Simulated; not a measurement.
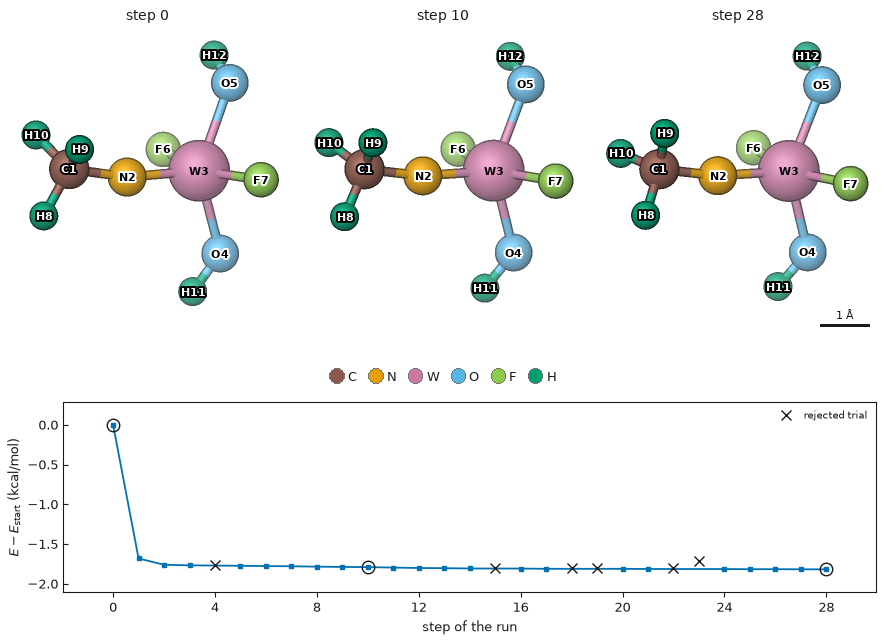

Frames of a relaxation of CH₅F₂NO₂W, marked on the history of the run. A ball-and-stick model, seen at a tilt.

The start comes from PBE-D4/def2-SVP.

Computed with RKS PBE0-D4/def2-TZVP. Set-up: force threshold 0.005 eV/Å; at most 150 steps.

Question: What happens along the run?

Answer: The energy falls by 1.82 kcal/mol in 22 accepted moves (28 points after the start). Largest force component: 1 eV/Å at the start, 0.0038 eV/Å at the end. The line search rejected the trial steps at points 4, 15, 18, 19, 22, 23 of the run, counted from 0. The forces were under the threshold at step 16 (counted from 0), but the run went on from there. The largest move after the best rigid fit is that of H10, 0.43 Å. By element the largest moves are H 0.43 Å, O 0.09 Å, F 0.08 Å, N 0.03 Å, W 0.03 Å, C 0.01 Å. Among the contacts that change: N2–W3 1.739 → 1.715 Å, W3–F7 1.894 → 1.871 Å, W3–O4 1.906 → 1.885 Å, W3–O5 1.930 → 1.908 Å. Bond angles that change, for instance: C1–N2–W3 168.9° → 171.2°. The run took 3 min on 4 threads of Arm Neoverse V1 (shared host). From step 0 to 10: H10 moves most (0.19 Å), energy −1.79 kcal/mol. From step 10 to 28: H atoms move most (0.24 Å), energy −0.03 kcal/mol.

```csv
step,"E − E(0), kcal/mol","largest force component, eV/Å",note
0,0.00,1.0003,
1,-1.68,0.2726,
2,-1.76,0.0561,
3,-1.77,0.0346,
4,-1.76,0.0629,rejected
5,-1.77,0.0105,
6,-1.78,0.0139,
7,-1.78,0.0858,
8,-1.78,0.0256,
9,-1.79,0.0107,
10,-1.79,0.0628,
11,-1.80,0.0356,
12,-1.80,0.0149,
13,-1.80,0.0637,
14,-1.81,0.0227,
15,-1.81,0.0284,rejected
16,-1.81,0.0041,
17,-1.81,0.0130,
18,-1.80,0.1222,rejected
19,-1.80,0.2233,rejected
20,-1.81,0.0019,
21,-1.81,0.0076,
22,-1.80,0.1151,rejected
23,-1.71,0.2720,rejected
24,-1.81,0.0028,
25,-1.82,0.0099,
26,-1.82,0.0360,
27,-1.82,0.0144,
28,-1.82,0.0038,
```
